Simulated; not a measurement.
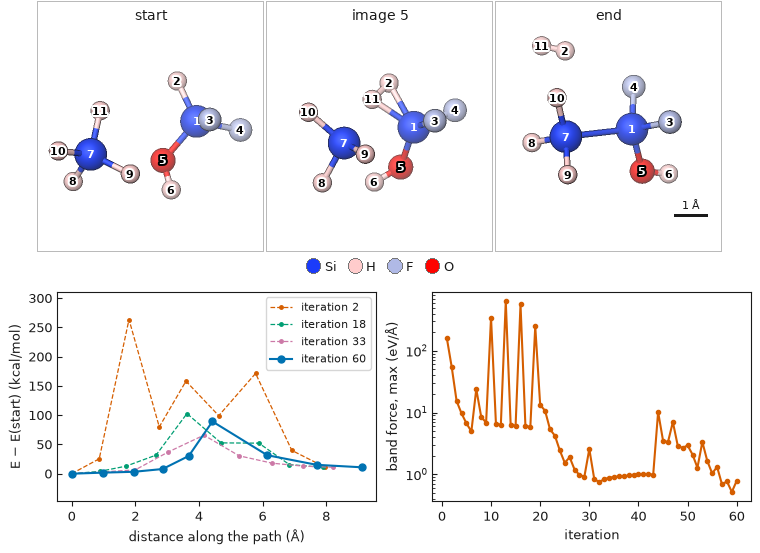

NEB run on Si2H6OF2, made up at the start of SiH₂OF₂ and SiH4. Images are numbered from 0 (start) to 8 (end). The plot follows the band through its iterations. A ball-and-stick model, seen at a tilt.

All numbers below come from an electronic-structure code, RKS BHLYP-D4/def2-SVP. Settings: 7 movable images; climbing image; force threshold 0.03 eV/Å; iteration limit 60; optimiser L-BFGS; largest step 0.5 Å; starting path through a guess of the saddle point.

### Judge this run.

The result isn't final. The band hadn't converged when the run stopped after 60 iterations. The largest component of the band force went from 160 to 0.79 eV/Å. The barrier read from it is provisional: over the last two iterations the highest image moved from 88.5 kcal/mol to 89.3 kcal/mol. The step length is far from the usual. The first iteration put the highest image at 546.5 kcal/mol. Forward barrier 89.3 kcal/mol, backward barrier 78.3 kcal/mol, with image 5 at the top; the reaction energy is +11.0 kcal/mol.

Limits of the set-up: the start holds two separate molecules, 3.0 Å apart at their closest, whose relative position is a soft coordinate.

The run took 9.6 min on 4 threads of Arm Neoverse V1, with other jobs on the host, peak memory 0.28 GiB.
